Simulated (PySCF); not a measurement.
**Atomic calculation, with input and output: Se**

System: Se, configuration 1s2 2s2 2p6 3s2 3p6 3d10 4s2 4p3 5s1, multiplicity 5.
Method: unrestricted LDA, aug-cc-pwCVTZ-PP with ECP10, scalar-relativistic core potential (PySCF).

Summary:

- outcome: converged
- total energy (valence electrons, under a core potential): −372.374082 hartree
- ⟨S²⟩: 6.000
- SCF iterations: 6
- hardware: 1 CPU thread, shared host
- CPU time: 0.78 s (integrals apart)

Remarks:

This is not the ground configuration of the species.

The input:
```python
from pyscf import gto, scf, dft, mp, cc
mol = gto.M(atom="Se 0 0 0", charge=0, spin=4, symmetry="D2h",
            basis="aug-cc-pwCVTZ-PP",
            ecp="aug-cc-pwCVTZ-PP")
mf = dft.UKS(mol, xc="LDA,VWN")
mf.irrep_nelec = {'Ag': (5, 4), 'B1g': (1, 1), 'B2g': (1, 1), 'B3g': (1, 1), 'B1u': (2, 1), 'B2u': (2, 1), 'B3u': (2, 1)}
mf.kernel()
```

The script is an equivalent of what the driver set up; the driver started from orbitals of its own, so the log can be shorter than this script's would be, and it computed the properties (radii, ⟨L²⟩, response) afterwards. It held the occupations shell by shell, which the script's counts by irreducible representation don't always enforce.

Output (extracts):
```
damping factor = 0
level_shift factor = 0
DIIS = <class 'pyscf.scf.diis.CDIIS'>
diis_start_cycle = 1
diis_space = 10
diis_damp = 0
SCF conv_tol = 1e-09
SCF conv_tol_grad = None
number electrons alpha = 14  beta = 10
XC functionals = LDA,VWN
    P. A. M. Dirac.,  Math. Proc. Cambridge Philos. Soc. 26, 376 (1930)
    F. Bloch.,  Z. Phys. 57, 545 (1929)
    S. H. Vosko, L. Wilk, and M. Nusair.,  Can. J. Phys. 58, 1200 (1980)
cycle= 1 E= -372.372585186397  delta_E= -0.0315  |g|= 0.129  |ddm|= 1.24
cycle= 2 E= -372.372164057011  delta_E= 0.000421  |g|= 0.159  |ddm|= 0.189
cycle= 3 E= -372.374079094147  delta_E= -0.00192  |g|= 0.004  |ddm|= 0.0778
cycle= 4 E= -372.374081434164  delta_E= -2.34e-06  |g|= 0.000992  |ddm|= 0.0216
cycle= 5 E= -372.374081804944  delta_E= -3.71e-07  |g|= 2.63e-05  |ddm|= 0.00403
cycle= 6 E= -372.374081805143  delta_E= -1.99e-10  |g|= 1.66e-06  |ddm|= 0.000357
converged SCF energy = -372.374081805143  <S^2> = 6.000308  2S+1 = 5.0001232
```

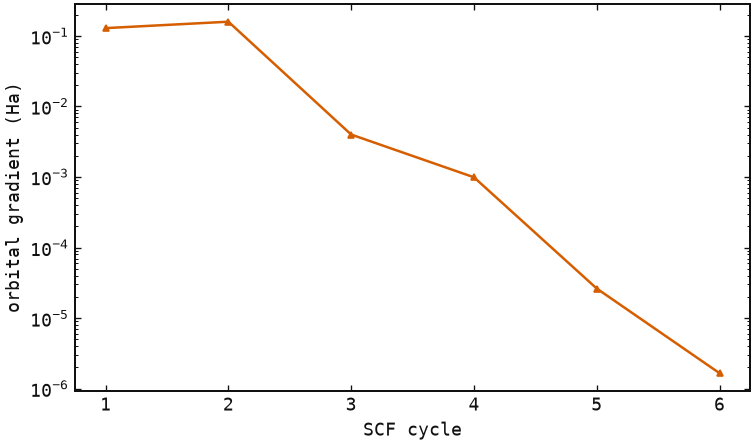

Figure 1. Convergence: orbital gradient against the SCF cycle. The residual falls almost steadily, with no more than small rises or pauses. It goes from 0.13 to 1.7×10⁻⁶ in 6 steps.

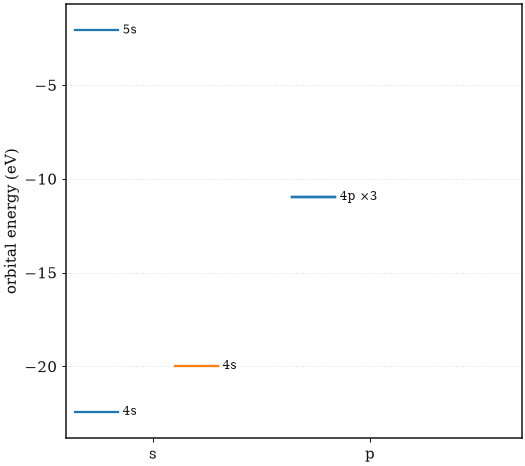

Figure 2. Orbital energies of the mean field, from the top down to −22.4 eV, by angular momentum, α spin at the left of each column and β at the right; ×n counts the orbitals under one label. Empty levels that the record names by l alone aren't drawn. The highest filled orbital is 5s α at −2.08 eV, the lowest empty one p β at −8.57 eV.
